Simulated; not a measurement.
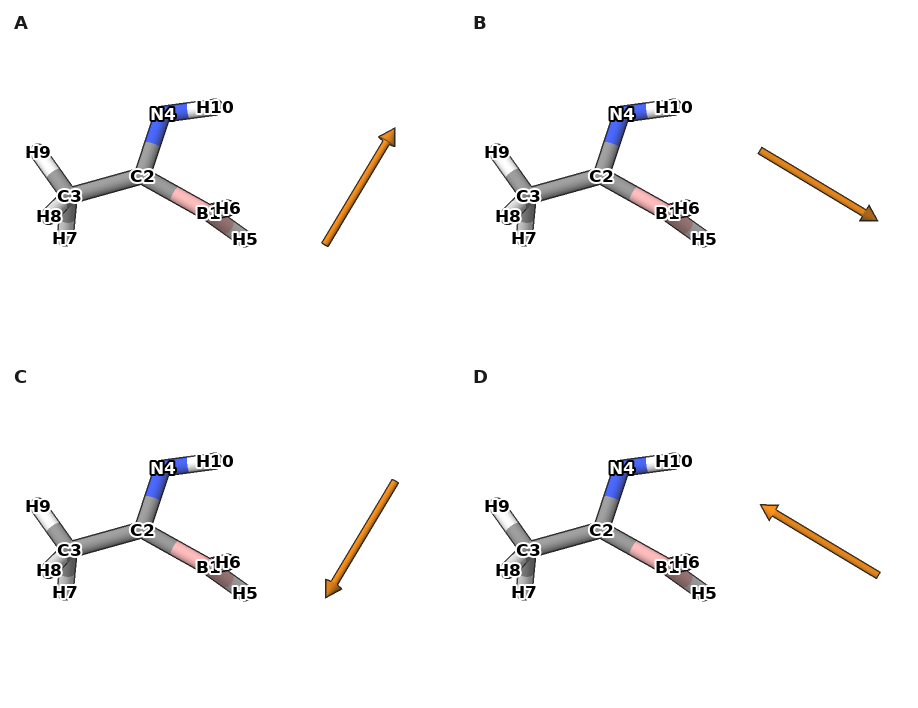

The same molecule four times, each with an arrow. Computed geometry: PBE-D4/def2-SVP optimisation. No frequency run is at hand to confirm it as a minimum. Properties computed with RKS PBE-D4/def2-SVP.

### Which arrow points along the dipole moment, from the negative to the positive end?

C. The dipole moment is 1.01 D; it points from the side of H10 to the side of H7, H8 (the outermost atoms at the two ends).

Cost: the run behind this (10 atoms in its input) took 33 s of wall time on 2 threads of Arm Neoverse V1. The host was shared with other jobs. The program was a development build.
